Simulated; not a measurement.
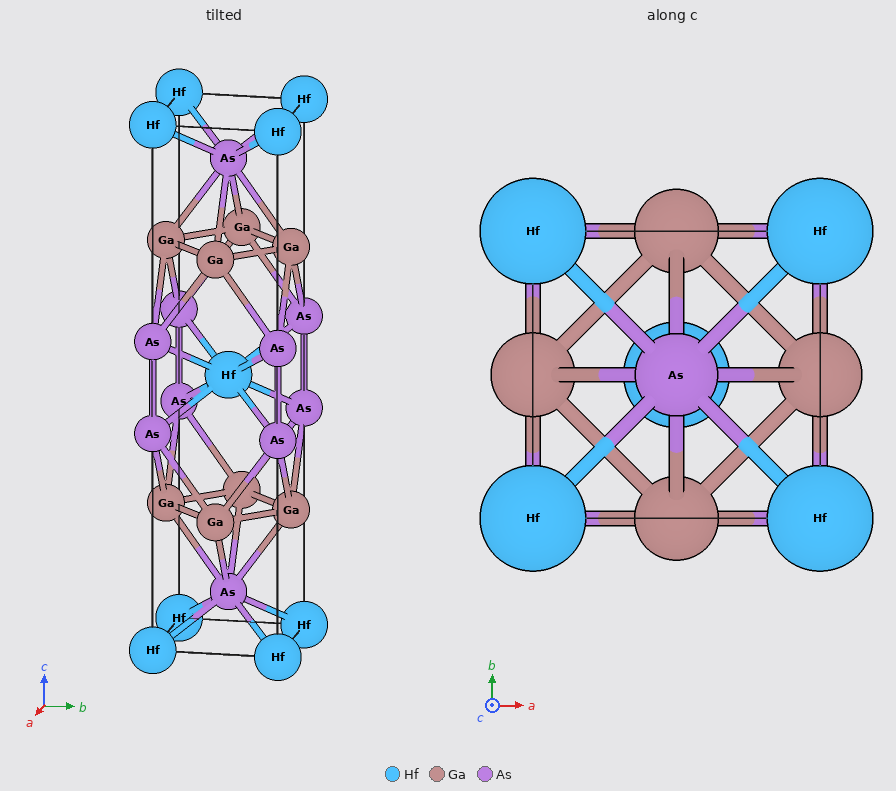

Ball-and-stick model, viewed slightly off an axis and along the c axis. Thin lines show the conventional unit cell, with boundary atoms drawn in all their periodic places. Cell: a = 3.62 Å, b = 3.62 Å, c = 15.41 Å, α = 90.00°, β = 90.00°, γ = 90.00°.

Origin of the cell: a structure type filled with these elements by a generator (whether the compound takes this form wasn't checked). Earlier steps of the study, as a rule a relaxation of our own, may have changed the cell and positions, so they can lie some per cent off the listed ones. It was run through an electronic-structure code as a DFT input.

Q: Summary of the structure:

A: Composition: HfGa2As2. Space group: I4/mmm (No. 139). Lattice: body-centred tetragonal. In the cell are 2 Hf, 4 Ga, 4 As, which makes 2 formula units. By contacts within bonding range, the coordination numbers are Hf 8, Ga 8 and As 9. Not all metal-metal contacts are counted.

Results below were computed with an electronic-structure code, DFT PBE, scalar-relativistic, plane waves, PAW; the settings were plane-wave cutoff 420 eV, k-points about 0.18 Å⁻¹ apart, Gaussian smearing of 0.1 eV, no spin polarisation.

Q: Is the electronic structure metallic or gapped?

A: A metal: bands cross the Fermi level.

Q: What are the atomic charges by Bader's partition?

A: Hf +1.60 e; Ga +0.14 e; As -0.94 e.

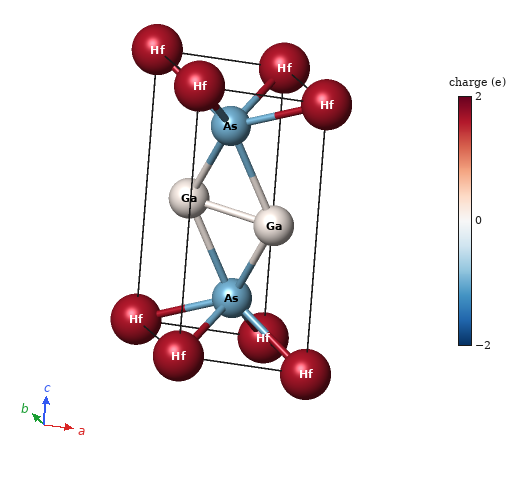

The atoms coloured by those charges. The run's cell of 5 atoms is drawn in a reduced setting, so axes and origin can differ from the first picture.

Q: Is the structure in equilibrium?

A: Yes. All forces vanish to within 0.01 eV/Å. The pressure is 0.0 GPa, close to zero.

Time and hardware: the PBE single point behind this (5 atoms in its input) took 1.7 min on one thread of Intel Xeon 6975P-C (Granite Rapids), with a peak memory of 1.6 GiB. Launch command: `dft run input.yaml --threads 1 --pin off --max-ram 2560MiB --backend cpu --events-out ev --progress --plain --runs-dir out`. The host was shared with other jobs. The program was a development build.
